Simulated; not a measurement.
## Electronic structure of C₃H₃AlO in real space

The calculation's input:

```
basis:
  gaussian: {orbitals: def2-TZVPD}
crystal:
  periodic: [false, false, false]
  atoms:
    - {symbol: C, position_ang: [-1.833866, -1.207031, -0.623934]}
    - {symbol: C, position_ang: [-0.609468, -0.402436, -0.602563]}
    - {symbol: C, position_ang: [0.414658, 0.270537, -0.584627]}
    - {symbol: Al, position_ang: [2.959770, 1.942838, -0.539976]}
    - {symbol: O, position_ang: [1.493240, 0.979295, -0.565752]}
    - {symbol: H, position_ang: [-2.688026, -0.671455, -0.155687]}
    - {symbol: H, position_ang: [-1.708327, -2.164498, -0.073313]}
    - {symbol: H, position_ang: [-2.140151, -1.465221, -1.660859]}
hamiltonian: {xc: pbe0}
output: {forces: true, orbitals: {seedname: orbitals}}
```

Run with:

```sh
dft run input.yaml --threads 1 --pin off --max-ram 2610MiB --events-out events.jsonl --progress --plain --runs-dir runs
```

Geometry: BLYP-D3(BJ)/def2-SVP.

The calculation used isolated molecule in a Gaussian basis; Kohn-Sham density functional theory, functional PBE0.

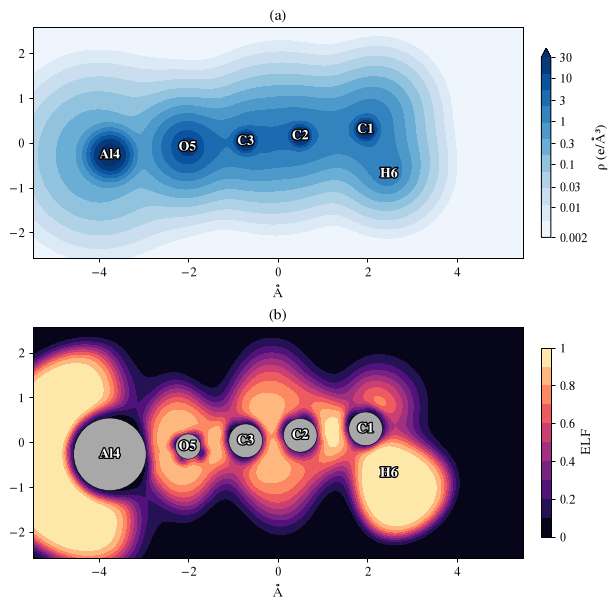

Figure 1. (a) total electron density; (b) electron localisation function on the plane of atoms C2, C1 and H6. Grey discs cover the atomic cores in the ELF map.

What does the map show?

- The plane passes through C, Al, O and H nuclei.
- C–C (1.23 Å): ρ at the midpoint is about 2.6 e/Å³; the ELF peaks at about 0.80 between the atoms; a short, multiple covalent bond.
- C–O (1.29 Å): ρ is about 2.7 e/Å³ halfway; the ELF peaks at about 0.85 between the atoms, as expected for a short, strongly polar bond.
- Al–O (1.75 Å): ρ at the midpoint is about 0.7 e/Å³; the ELF peaks at about 0.80 in the valence shell of O, 0.5 Å from its nucleus, and is about 0.35 at the midpoint.
- C–H (1.11 Å): the density is about 1.9 e/Å³ at the midpoint; the ELF climbs to about 1 towards the hydrogen, as it does in any bond to H (a covalent bond by its length).

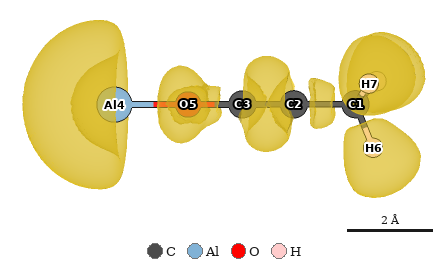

Figure 2. Isosurface of the ELF at 0.75 (yellow), seen across its widest extent. Core shells and regions of very low density are left out.

Where are the electrons localised?

The surface consists of two regions between bonded C–C atoms (shared pairs), three regions around hydrogen nuclei, one region on O in which the atom's valence shell and bonds are merged and one lobe on Al, pointing away from the bonds (lone pairs).

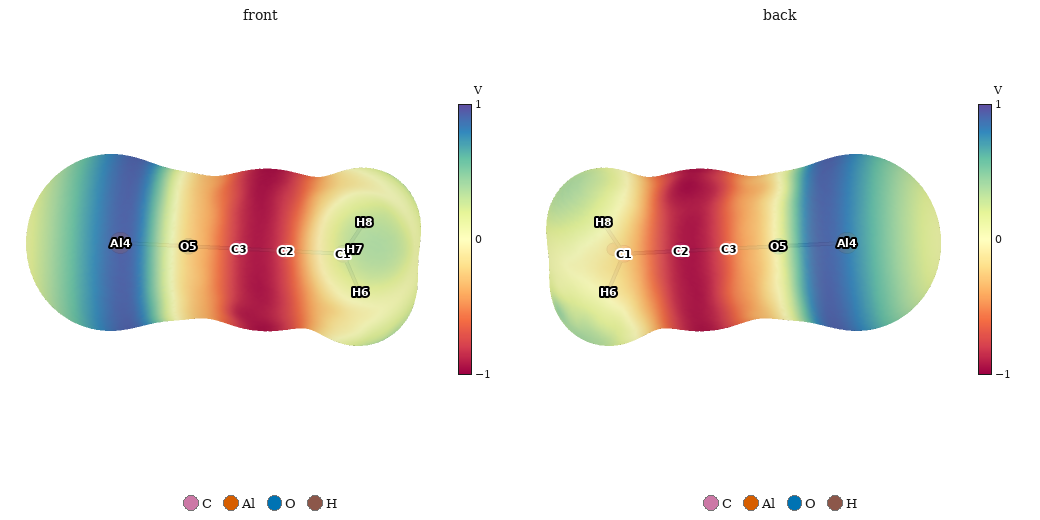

Figure 3. The molecular electrostatic potential painted on the density surface at 0.001 e/bohr³, seen from the front and from behind; the colour scale runs from red (negative) to blue (positive).

Where is the surface potential most negative and most positive?

The most negative region (about −1.0 V) lies over C2 and C3, the most positive (about +0.9 V) over Al4.

What dipole moment does the calculation give?

Its dipole moment is 1.09 D.

The run behind this (8 atoms in its input) took 24 s of wall time on one thread of Intel Xeon at 2.5 GHz (Skylake/Cascade Lake). The host was shared with other jobs. The program was a development build.
